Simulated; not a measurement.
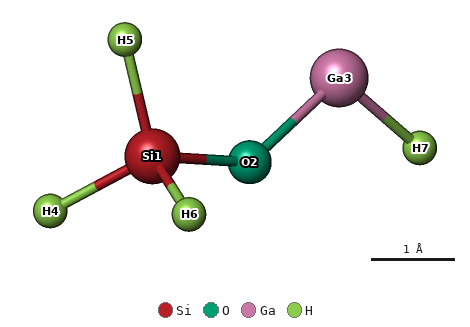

*The starting structure (ball-and-stick view, seen at a tilt; atoms are numbered from 1 in the order of the input). Sticks mark near contacts.*

## Geometry relaxation of GaSiH$_{4}$O

GaSiH$_{4}$O, multiplicity 2, computed with wB97X-V/def2-SVP, UKS.

The geometry comes from this level: PBE0-D4/def2-TZVP. Figures and captions count atoms from 1; the log counts them from 0 in places.

**Input**
```yaml
crystal:
  periodic: [false, false, false]
  atoms:
    - {symbol: Si, position_ang: [-0.907100, 0.576700, -0.244500]}
    - {symbol: O, position_ang: [0.281700, -0.375400, 0.340400]}
    - {symbol: Ga, position_ang: [1.972300, -0.895800, 0.047800]}
    - {symbol: H, position_ang: [-2.099000, -0.248300, -0.578700]}
    - {symbol: H, position_ang: [-0.473700, 1.297400, -1.475800]}
    - {symbol: H, position_ang: [-1.295700, 1.586500, 0.776300]}
    - {symbol: H, position_ang: [2.521500, -1.941000, 1.134400]}
basis:
  gaussian:
    orbitals: def2-SVP
magnetization:
  spin_polarized: true
  initial_magnetization: 1
hamiltonian:
  xc: {name: wB97X-V}
relax: {}
```

Hardware: 1 thread of Arm Neoverse V2, 128 GiB of memory available, shared host.

Launched with:
```bash
dft run in.yaml --threads 1 --pin off --max-ram 3480MiB --events-out events.jsonl --progress --plain --runs-dir runs
```

**Log**
```
The last accepted step is kept in runs//last_step.txt (removed where the run ends without a failure and the disk answers)
Functional definition: wB97X-V
  name "wB97X-V"
  parameter omega = 0.3/bohr
  parameter cx = 0.167
  parameter cx1 = 0.603
  parameter cx2 = 1.194
  parameter css0 = 0.556
  parameter css1 = -0.257
  parameter cos0 = 1.219
  parameter cos1 = -1.850
  parameter b = 6.0
  parameter c = 0.01
  exchange = spin_sum(e_x_unif_sr(omega)*poly(b97_u_x, 1 - cx, cx1, cx2)) + cx*exact_x_sr(omega) + exact_x_lr(omega)
  correlation = spin_sum(e_c_pw_same_spin*poly(b97_u_same, css0, css1))
      + integral(e_c_pw_opposite_spin*poly(b97_u_opposite, cos0, cos1)) + vv10(b, c)
868 factors; integrals over basis functions are off by at most 3.3e-4 eV
284 factors; integrals over basis functions are off by at most 1.6e-6 eV
mean field evaluation 1: about -62345.6475 eV, gradient 3.5e1 eV
mean field evaluation 2: about -62340.4190 eV, gradient 5.3e1 eV
mean field evaluation 4: about -62350.4343 eV, gradient 1.5e0 eV
mean field evaluation 8: about -62350.4497 eV, gradient 6.7e-2 eV
mean field evaluation 16: about -62350.4499 eV, gradient 4.5e-5 eV
mean field -62350.44990079 eV, -2291.3367712013 hartree, gradient 4.5e-5 eV, S^2 0.754984; 0 other end points of the search recorded, 0 dependent functions left out
the calculation of the forces begins
reference -62350.44989955 eV, -2291.3367711557 hartree; 29, 28 occupied and 55, 56 virtual orbitals, 868 factors
relax step   1: F+E_penalty+E_count = -62350.44990079 eV  Δ(F+E_penalty+E_count) = +0.000e0 eV  max|allowed force component| = 6.520e-1 eV/Å  Δτ_max = 0.0000 Å  (29 SCF iters, accepted)
these checks for a lower state are left out or cut short: starts, cluster_reference, orbital_swaps, neighbouring_geometries, increment
868 factors; integrals over basis functions are off by at most 3.4e-4 eV
284 factors; integrals over basis functions are off by at most 1.6e-6 eV
mean field -62350.45993949 eV, -2291.3371401167 hartree, gradient 3.2e-5 eV, S^2 0.754915; 0 other end points of the search recorded, 0 dependent functions left out
the calculation of the forces begins
reference -62350.45993825 eV, -2291.3371400709 hartree; 29, 28 occupied and 55, 56 virtual orbitals, 868 factors
relax step   2: F+E_penalty+E_count = -62350.45993949 eV  Δ(F+E_penalty+E_count) = -1.004e-2 eV  max|allowed force component| = 3.475e-1 eV/Å  Δτ_max = 0.0155 Å  (31 SCF iters, accepted)
these checks for a lower state are left out or cut short: starts, cluster_reference, orbital_swaps, neighbouring_geometries, increment
868 factors; integrals over basis functions are off by at most 3.4e-4 eV
284 factors; integrals over basis functions are off by at most 1.6e-6 eV
mean field -62350.46318243 eV, -2291.3372592925 hartree, gradient 3.2e-5 eV, S^2 0.754913; 0 other end points of the search recorded, 0 dependent functions left out
the calculation of the forces begins
reference -62350.46318118 eV, -2291.3372592466 hartree; 29, 28 occupied and 55, 56 virtual orbitals, 868 factors
relax step   3: F+E_penalty+E_count = -62350.46318243 eV  Δ(F+E_penalty+E_count) = -3.243e-3 eV  max|allowed force component| = 6.145e-2 eV/Å  Δτ_max = 0.0090 Å  (31 SCF iters, accepted)
these checks for a lower state are left out or cut short: starts, cluster_reference, orbital_swaps, neighbouring_geometries, increment
868 factors; integrals over basis functions are off by at most 3.5e-4 eV
284 factors; integrals over basis functions are off by at most 1.6e-6 eV
mean field evaluation 32: about -62350.4635 eV, gradient 3.5e-5 eV
mean field -62350.46349073 eV, -2291.3372706222 hartree, gradient 3.5e-5 eV, S^2 0.754897; 0 other end points of the search recorded, 0 dependent functions left out
the calculation of the forces begins
reference -62350.46348948 eV, -2291.3372705763 hartree; 29, 28 occupied and 55, 56 virtual orbitals, 868 factors
relax step   4: F+E_penalty+E_count = -62350.46349073 eV  Δ(F+E_penalty+E_count) = -3.083e-4 eV  max|allowed force component| = 5.576e-2 eV/Å  Δτ_max = 0.0222 Å  (31 SCF iters, accepted)
these checks for a lower state are left out or cut short: starts, cluster_reference, orbital_swaps, neighbouring_geometries, increment
868 factors; integrals over basis functions are off by at most 3.5e-4 eV
284 factors; integrals over basis functions are off by at most 1.6e-6 eV
mean field -62350.46367680 eV, -2291.3372774604 hartree, gradient 3.5e-5 eV, S^2 0.754945; 0 other end points of the search recorded, 0 dependent functions left out
the calculation of the forces begins
reference -62350.46367555 eV, -2291.3372774144 hartree; 29, 28 occupied and 55, 56 virtual orbitals, 868 factors
relax step   5: F+E_penalty+E_count = -62350.46367680 eV  Δ(F+E_penalty+E_count) = -1.861e-4 eV  max|allowed force component| = 1.249e-2 eV/Å  Δτ_max = 0.0135 Å  (31 SCF iters, accepted)
these checks for a lower state are left out or cut short: starts, cluster_reference, orbital_swaps, neighbouring_geometries, increment
868 factors; integrals over basis functions are off by at most 3.5e-4 eV
284 factors; integrals over basis functions are off by at most 1.6e-6 eV
mean field -62350.46369791 eV, -2291.3372782360 hartree, gradient 2.3e-5 eV, S^2 0.754947; 0 other end points of the search recorded, 0 dependent functions left out
the calculation of the forces begins
reference -62350.46369666 eV, -2291.3372781900 hartree; 29, 28 occupied and 55, 56 virtual orbitals, 868 factors
relax step   6: F+E_penalty+E_count = -62350.46369791 eV  Δ(F+E_penalty+E_count) = -2.111e-5 eV  max|allowed force component| = 5.367e-3 eV/Å  Δτ_max = 0.0047 Å  (28 SCF iters, accepted)
```

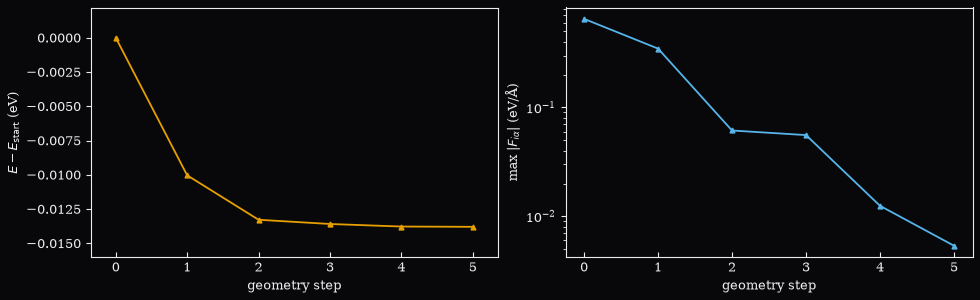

*Progress of the relaxation, step by step (the first geometry is step 0 here and step 1 in the log).*

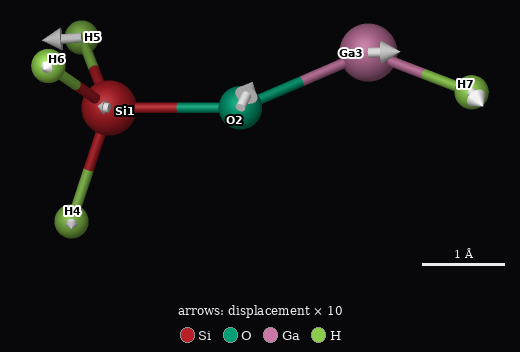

*The starting structure with the displacements as white arrows, magnified 10 times (ball-and-stick view, seen at a tilt). The two geometries are laid on each other by the best rigid fit.*

The largest move after the best rigid fit is that of H5, 0.049 Å. By element the largest moves are H 0.049 Å, O 0.048 Å, Ga 0.040 Å, Si 0.015 Å. Among the contacts that change: Si1–O2 1.632 → 1.656 Å, Si1–H5 1.491 → 1.497 Å, Si1–H4 1.488 → 1.493 Å, Ga3–H7 1.605 → 1.600 Å. Among the angles that change: Si1–O2–Ga3 142.9° → 146.2°. After 5 geometry steps the energy has fallen by 0.014 eV. The largest force component goes from 0.65 to 0.0054 eV/Å. (Atoms are counted from 1 in the order of the input.)

```
868 factors; integrals over basis functions are off by at most 3.5e-4 eV
284 factors; integrals over basis functions are off by at most 1.6e-6 eV
mean field -62350.46369791 eV, -2291.3372782360 hartree, gradient 2.3e-5 eV, S^2 0.754947; 1 other end points of the search recorded, 0 dependent functions left out
the calculation of the forces begins
reference -62350.46369666 eV, -2291.3372781900 hartree; 29, 28 occupied and 55, 56 virtual orbitals, 868 factors
Total energy: -62350.46369666 eV, -2291.3372781900 hartree
Atom 0 at    -0.915830     0.586770    -0.251758 Å, force     0.002276     0.001483    -0.000129 eV/Å
Atom 1 at     0.317207    -0.364230     0.310861 Å, force     0.005300    -0.004679    -0.000232 eV/Å
Atom 2 at     2.002555    -0.918956     0.059648 Å, force    -0.005367     0.002898    -0.000889 eV/Å
Atom 3 at    -2.105924    -0.254700    -0.573189 Å, force     0.000268     0.000077     0.000222 eV/Å
Atom 4 at    -0.512552     1.324218    -1.490106 Å, force    -0.001058     0.000008     0.000321 eV/Å
Atom 5 at    -1.303848     1.587541     0.785293 Å, force    -0.000931     0.000257    -0.000384 eV/Å
Atom 6 at     2.518392    -1.960544     1.159151 Å, force    -0.000489    -0.000043     0.001092 eV/Å
Dipole moment:     0.231584    -0.028261    -0.099859 e Å
```

**Trajectory as extended XYZ (Å, eV, eV/Å), 6 frames, from step=1 to step=6**
```
7
Properties=species:S:1:pos:R:3:forces:R:3 step=1 energy=-62350.44990
Si   -0.9071    0.5767   -0.2445   -0.5795   0.4048  -0.2006
O     0.2817   -0.3754    0.3404    0.6520  -0.4768   0.2574
Ga    1.9723   -0.8958    0.0478    0.0639  -0.0857   0.0779
H    -2.0990   -0.2483   -0.5787   -0.1026  -0.0341  -0.0373
H    -0.4737    1.2974   -1.4758    0.0251   0.0631  -0.1036
H    -1.2957    1.5865    0.7763   -0.0509   0.0890   0.0553
H     2.5215   -1.9410    1.1344   -0.0080   0.0398  -0.0490
7
Properties=species:S:1:pos:R:3:forces:R:3 step=2 energy=-62350.45994
Si   -0.9108    0.5782   -0.2438   -0.3475   0.2575  -0.1455
O     0.2902   -0.3792    0.3404    0.3402  -0.2422   0.1272
Ga    1.9817   -0.9055    0.0552    0.0087  -0.0190   0.0204
H    -2.1096   -0.2431   -0.5826   -0.0103  -0.0161   0.0024
H    -0.4813    1.3033   -1.4802    0.0155   0.0070  -0.0170
H    -1.3055    1.5944    0.7751   -0.0002   0.0060   0.0178
H     2.5352   -1.9480    1.1358   -0.0064   0.0067  -0.0053
7
Properties=species:S:1:pos:R:3:forces:R:3 step=3 energy=-62350.46318
Si   -0.9162    0.5825   -0.2468   -0.0464   0.0399  -0.0237
O     0.2977   -0.3797    0.3368    0.0614  -0.0277   0.0003
Ga    1.9890   -0.9104    0.0575   -0.0283   0.0099   0.0032
H    -2.1139   -0.2442   -0.5812    0.0143   0.0007   0.0039
H    -0.4850    1.3082   -1.4839   -0.0078  -0.0069   0.0119
H    -1.3087    1.5956    0.7776    0.0083  -0.0108  -0.0035
H     2.5371   -1.9519    1.1399   -0.0015  -0.0051   0.0078
7
Properties=species:S:1:pos:R:3:forces:R:3 step=4 energy=-62350.46349
Si   -0.9156    0.5842   -0.2494   -0.0558   0.0470  -0.0281
O     0.3087   -0.3716    0.3193    0.0116  -0.0288   0.0313
Ga    1.9951   -0.9151    0.0601    0.0358  -0.0007  -0.0202
H    -2.1101   -0.2494   -0.5767    0.0088  -0.0005   0.0040
H    -0.5002    1.3169   -1.4867   -0.0042   0.0010  -0.0007
H    -1.3048    1.5906    0.7823    0.0047  -0.0078  -0.0005
H     2.5270   -1.9555    1.1509   -0.0009  -0.0101   0.0142
7
Properties=species:S:1:pos:R:3:forces:R:3 step=5 energy=-62350.46368
Si   -0.9151    0.5865   -0.2518   -0.0081  -0.0091   0.0050
O     0.3150   -0.3683    0.3114   -0.0096   0.0108  -0.0052
Ga    2.0013   -0.9173    0.0591    0.0125  -0.0066   0.0016
H    -2.1062   -0.2530   -0.5739   -0.0033   0.0003  -0.0003
H    -0.5115    1.3233   -1.4903    0.0051   0.0021   0.0017
H    -1.3018    1.5867    0.7863    0.0005   0.0034  -0.0021
H     2.5183   -1.9577    1.1591    0.0028  -0.0008  -0.0007
7
Properties=species:S:1:pos:R:3:forces:R:3 step=6 energy=-62350.46370
Si   -0.9158    0.5868   -0.2518    0.0023   0.0015  -0.0001
O     0.3172   -0.3642    0.3109    0.0053  -0.0047  -0.0002
Ga    2.0026   -0.9190    0.0596   -0.0054   0.0029  -0.0009
H    -2.1059   -0.2547   -0.5732    0.0003   0.0001   0.0002
H    -0.5126    1.3242   -1.4901   -0.0011   0.0000   0.0003
H    -1.3038    1.5875    0.7853   -0.0009   0.0003  -0.0004
H     2.5184   -1.9605    1.1592   -0.0005   0.0000   0.0011
```

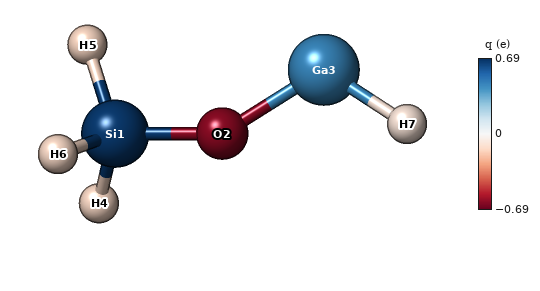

*Mulliken charges, as the colour of each atom (ball-and-stick view, seen at a tilt; atoms are numbered from 1 in the order of the input).*

By element: Si +0.65, O −0.62, Ga +0.45 and H −0.14 to −0.09 e.

**Key numbers**

| quantity | value |
| --- | --- |
| outcome | converged |
| total energy | −2291.337278 hartree |
| basis functions | 84 |
| largest force | 0.007 eV/Å |
| ⟨S²⟩ | 0.755 |
| SCF solution under orbital rotations | stable |
| dipole moment | 1.22 D |
| wall time | 1.9 min |
| peak memory | 0.38 GiB |
